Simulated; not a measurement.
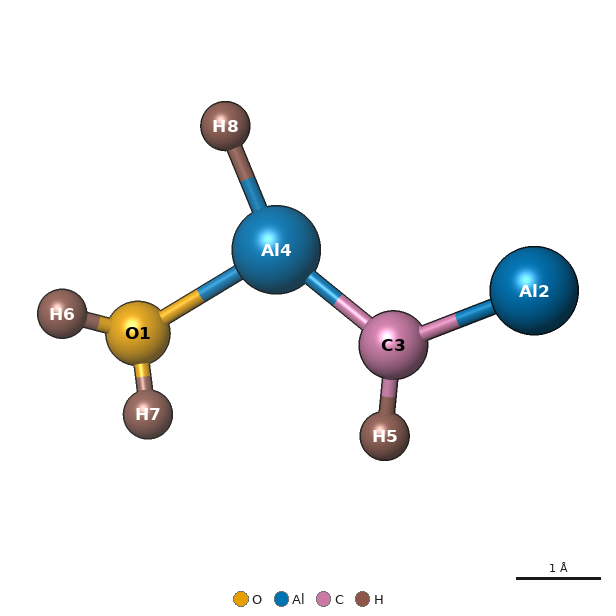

The view is orthographic, and the bar gives the scale. The geometry was computed by an optimisation with PBE-D4/def2-SVP. No frequency run is at hand to confirm it as a minimum.

Reconstruct the coordinates (Å) as seen: x to the right, y up, z towards the viewer, origin at the mean of the atomic positions.

```xyz
8
CH4Al2O
O   -1.58  -0.24  -0.60
Al   3.15   0.27   0.98
C    1.47  -0.38   0.30
Al   0.07   0.76  -0.01
H    1.36  -1.46   0.06
H   -2.48   0.00  -0.30
H   -1.46  -1.20  -0.48
H   -0.53   2.24   0.05
```

Timing: the run behind this (8 atoms in its input) needed 56 s (wall time) on 2 threads of Arm Neoverse V2. The host was shared, so the time is rough. The program was a development build.
